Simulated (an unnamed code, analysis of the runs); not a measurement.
# linear Nb chain: one bond drawn out, part 4 of 4

How fast does the current decay across a gap in a linear Nb chain?

unnamed code; DFT revPBE, plane waves, PAW; relaxation of a chain's period (the session's first sound run).

So far, conductance of the junction (G₀): step 4 (transmission, stretch of the bond -0.2 Å, k-mesh 1×1×5) 5.73; step 9 (stretch of the bond 1.8 Å) 1.12; step 11 (stretch of the bond 2.5 Å, k-mesh 1×1×4) 0.668; step 12 (stretch of the bond 3.3 Å, k-mesh 1×1×4) 0.238; step 13 (stretch of the bond 4.2 Å, k-mesh 1×1×4) 0.0520.

## Step 14: Comparing the runs

Times are for 4 threads of Intel Xeon 6975P-C (Granite Rapids), shared host. Results by setting:

```csv
no.,stretch of the bond (Å),conductance at 300 K (G₀),time,memory (GiB)
1,-0.2,5.726,25 s,2.4
2,0.3,5.391,26 s,2.4
3,0.7,3.541,28 s,2.5
4,1.2,1.826,22 s,2.5
5,1.8,1.121,25 s,2.5
6,2.5,0.6680,25 s,2.6
7,3.3,0.2379,25 s,2.7
8,4.2,0.05200,30 s,2.7
```

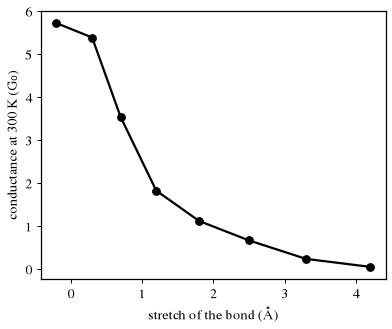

The series as plots.

The runs together. The transmission by energy, zero at the Fermi level:

```
energy (eV)  -0.2   0.3    1.2    1.8      3.3      4.2
    -2.0000  2.67  2.16  0.501  0.116  0.00281   2.9e-4
    -1.7550  2.75  2.39  0.691  0.180  0.00462   5.0e-4
    -1.5100  2.60  2.50  0.939  0.296  0.00799   9.2e-4
    -1.2650  3.55  3.08   1.15  0.630   0.0309  0.00432
    -0.9850  3.69  3.31   1.22  0.842   0.0692   0.0108
    -0.7400  3.74  3.43   1.29  0.917    0.108   0.0184
    -0.4950  3.78  3.51   1.37  0.954    0.138   0.0253
    -0.2500  5.55  5.06   1.56   1.04    0.187   0.0376
    -0.0050  5.73  5.40   1.85   1.12    0.237   0.0518
     0.2400  5.66  5.24   1.62   1.09    0.273   0.0642
     0.4850  5.60  5.10   1.51   1.08    0.317   0.0812
     0.7650  5.51  4.89   1.44   1.08    0.383    0.110
     1.0100  5.38  4.69   1.45   1.10    0.443    0.143
     1.2550  5.25  4.58   1.51   1.13    0.494    0.177
     1.5000  5.12  4.52   1.58   1.15    0.536    0.213
     1.6050  5.06  4.50   1.60   1.16    0.553    0.230
     1.7450  4.92  4.41   1.59   1.15    0.575    0.254
```

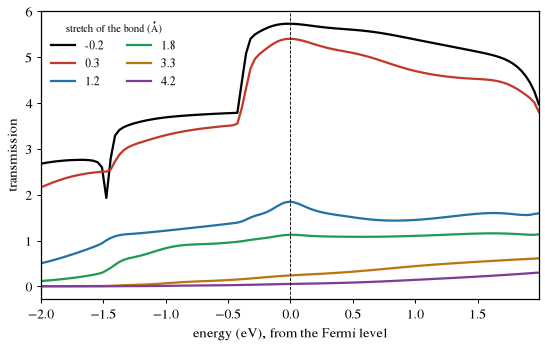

Transmission, plotted against energy.

## Step 15: Fit

This step: exponential fit of the tunnelling conductance (analysis of the runs above).

A straight line through the logarithm tests for exponential decay.

Table of conductance of the junction by stretch of one bond:

```
stretch of one bond (Å)  conductance of the junction (G₀)
                  1.800                              1.12
                  2.500                             0.668
                  3.300                             0.238
                  4.200                            0.0520
```

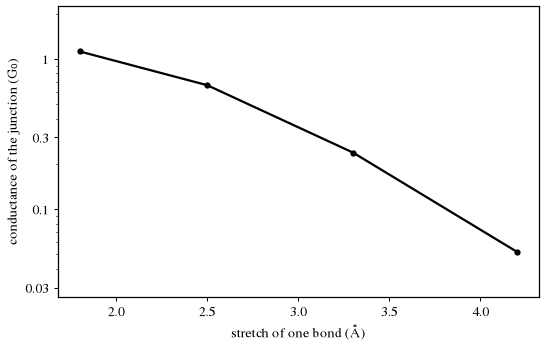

Conductance of the junction, plotted against stretch of one bond.

Least-squares line through the logarithm of the conductance of the junction (ln values against stretch of one bond). The fit:

```
 slope  intercept  r.m.s. residual  points
-1.292      2.641           0.1866       4
```

By hand, from the two widest gaps: β = ln(0.238 / 0.0520) / 0.9 Å = 1.69 per Å. With G ∝ exp(−2κd), κ = 0.845 Å⁻¹, and a flat barrier of ħ²κ²/2m = 3.81 eV·Å² × κ² = 2.72 eV would give it.

## Step 16: A repeat with changed settings

This step: DFT revPBE, plane waves, PAW; transmission of a junction in a chain; changed: kpoints.mp_grid.grid = [1, 1, 4] (unnamed code).

The atoms of the transmission run (1.2 Å) are kept and the input is varied, to see whether the result depends on it.

Contents of input.yaml:

```yaml
crystal:
  lattice:
    - [7.5, 0.0, 0.0]
    - [0.0, 7.5, 0.0]
    - [0.0, 0.0, 29.1030506747]
  atoms:
    - { symbol: Nb, position: [0.5, 0.5, 0.0] }
    - { symbol: Nb, position: [0.5, 0.5, 0.079897267] }
    - { symbol: Nb, position: [0.5, 0.5, 0.159794535] }
    - { symbol: Nb, position: [0.5, 0.5, 0.239691802] }
    - { symbol: Nb, position: [0.5, 0.5, 0.31958907] }
    - { symbol: Nb, position: [0.5, 0.5, 0.399486337] }
    - { symbol: Nb, position: [0.5, 0.5, 0.520616395] }
    - { symbol: Nb, position: [0.5, 0.5, 0.600513663] }
    - { symbol: Nb, position: [0.5, 0.5, 0.68041093] }
    - { symbol: Nb, position: [0.5, 0.5, 0.760308198] }
    - { symbol: Nb, position: [0.5, 0.5, 0.840205465] }
    - { symbol: Nb, position: [0.5, 0.5, 0.920102733] }
kpoints:
  mp_grid: { grid: [1, 1, 4] }
scf:
  occupations: { method: fermi_dirac, width: 0.05 }
hamiltonian:
  xc: revpbe
output:
  transmission:
    e_range: [-2, 2]
    de: 0.035
    kmesh: [1, 1]
    reduced_basis: true
    leads: [[11, 0]]
  dos: { projected: true, e_range: [-4, 3] }
  write_potential: true
  write_density: true
  volumetric_format: npy
```

Started as:

```bash
> dft run input.yaml --threads 4 --pin off --max-ram 8192MiB --backend cpu --events-out ev --progress --plain --runs-dir out
```

Numbers of over 12 decimals in the logs are rounded to 6 here.

The log of the run:

```text
[...]
Crystal: 12 atoms, lattice volume = 1637.047 Å³
Basis set: ecut = 420 eV, 32017 PW (Γ)
Bands: 94, of which v1, the nominal top of the filled ones, is band 78 counted from 1 (77 counted from 0)
Symmetry: 16 space group operations
[...]
k-points: 3 of 4
[...]
SCF iter   1: F=—  HF=-54636.219084 eV  |F-HF|=—  |Δ(HF+E_count)|=         —  Δρ=1.46e-2  dr2=5.19e1  ethr=1.77e-3  ⟨swp⟩=7.3  Hψ=1118  notcnv=0
[...]
SCF iter  12: F=-54635.440392 eV  HF=-54635.440392 eV  |F-HF|=1.45e-9  |Δ(HF+E_count)|=   3.38e-8  Δρ=1.48e-6  dr2=5.94e-8  ethr=6.41e-11  ⟨swp⟩=3.0  Hψ=721  notcnv=0
SCF 1 converged in 12 iterations: F = -54635.440392 eV  dr2 = 5.94e-8
[...]
transmission: 36 of 216 steps passed
transmission: 72 of 216 steps passed
[...]
transmission: 216 of 216 steps passed
[...]
SCF converged after 12 iterations
Free energy (F): -54635.440392 eV
[...]
Internal energy: -54635.150115 eV  (E = F + TS)
E sigma→0 (E₀):  -54635.295253 eV
Entropy (-TS):   -0.290277 eV (-24.190 meV/atom)
Fermi energy:    -1.010303 eV
[...]
--- Band table (eV) ---
  k-point 0: bands = [... 74 lower, -1.2326, -1.1824, -1.0720, -1.0352, -0.9881, -0.9528, -0.9528, -0.8988, ... 12 higher]
  k-point 1: bands = [... 74 lower, -1.2174, -1.1693, -1.0612, -1.0592, -1.0117, -0.8702, -0.8661, -0.8661, ... 12 higher]
  k-point 2: bands = [... 74 lower, -1.2003, -1.1548, -1.0860, -1.0337, -0.8430, -0.8026, -0.7807, -0.7801, ... 12 higher]
--- Transmission ---
  basis      : 497 plane waves across, 36 finite elements along
  points     : 1, standing for a mesh of 1 x 1
[...]
filled         : 53.2 meV over the level at which it is neutral
    channels       : 6.000000e0 a spin
[...]
junction   : crystal 0 to crystal 0, -0.46 to 26.31 Å
    transmission   : 1.845398e0 a spin
[...]
conductance    : 2.5144e14 S/m² at 300 K (2.5123e14 on every other energy)
[...]
resistance     : 2.7671e-3 Ω µm² beyond half of each lead's own
```

Elapsed: 22 s, on 4 threads of Intel Xeon 6975P-C (Granite Rapids), shared host; peak memory 2.5 GiB; 79 s of CPU time.

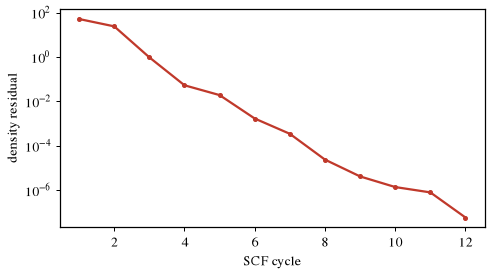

Residual by cycle in this run.

The run finished with changed settings (kpoints.mp_grid.grid = [1, 1, 4]); it serves as a test.

## Step 17: The same system on other settings

This step: DFT revPBE, plane waves, PAW; transmission of a junction in a chain; changed: output.transmission.kpoints = [[0, 0]], output.transmission.kmesh = [4, 4], scf.max_iter = 60 (unnamed code).

The input of the transmission run (1.2 Å) is made doubtful on purpose.

Changes to input.yaml since step 16:

```diff
@@ -19,5 +19,6 @@
 kpoints:
-  mp_grid: { grid: [1, 1, 4] }
+  mp_grid: { grid: [1, 1, 5] }
 scf:
   occupations: { method: fermi_dirac, width: 0.05 }
+  max_iter: 60
 hamiltonian:
@@ -28,5 +29,6 @@
     de: 0.035
-    kmesh: [1, 1]
+    kmesh: [4, 4]
     reduced_basis: true
     leads: [[11, 0]]
+    kpoints: [[0, 0]]
   dos: { projected: true, e_range: [-4, 3] }
```

The log of the run:

```text
Error: inconsistent input (output.transmission.kmesh, output.transmission.kpoints): both name the wavevectors across the current: give one
```

Wall time 0.07 s (4 threads); peak memory 0.1 GiB.

The program refused the input before any cycle.

The program's message: “Error: inconsistent input (output.transmission.kmesh, output.transmission.kpoints): both name the wavevectors across the current: give one”

The change that led to it: output.transmission.kpoints = [[0, 0]] and output.transmission.kmesh = [4, 4].

## Step 18: What came out

```json
{
 "conductance, bond stretched by -0.2 Å": "5.73 G₀",
 "conductance, bond stretched by 0.3 Å": "5.39 G₀",
 "conductance, bond stretched by 0.7 Å": "3.54 G₀",
 "conductance, bond stretched by 1.2 Å": "1.83 G₀",
 "conductance, bond stretched by 1.8 Å": "1.12 G₀",
 "conductance, bond stretched by 2.5 Å": "0.668 G₀",
 "conductance, bond stretched by 3.3 Å": "0.238 G₀",
 "conductance, bond stretched by 4.2 Å": "0.0520 G₀",
 "mean slope of −ln G over the 4 widest gaps": "1.29 per Å, one decade in 1.78 Å"
}
```

In words: The conductance falls from 5.73 G₀ to 0.0520 G₀ as the bond goes from -0.2 to 4.2 Å of stretch. The fit over the 4 widest gaps begins near contact or bends, so its slope of 1.29 per Å is a mean and no vacuum decay constant. The other bonds were kept at the relaxed length, so the jump to contact of a real chain is absent. Transport is coherent and elastic here: the atoms are frozen, so scattering by vibrations plays no part. A junction with open d shells ran without spin, and none was tried there; atoms at the junction may want a moment. The lead's cell of one atom keeps the chain straight and evenly spaced; a zigzag or dimerised form may lie lower.

[Logs are printed without paths, hosts, clocks, repeated set-up lines and the standing remarks that a program may print on its own settings, such as how far it seeks lower states.]

[Hosts, paths, dates, database ids (printed as entryN), source tags and the programs' standing remarks are cut or masked in the printed files.]
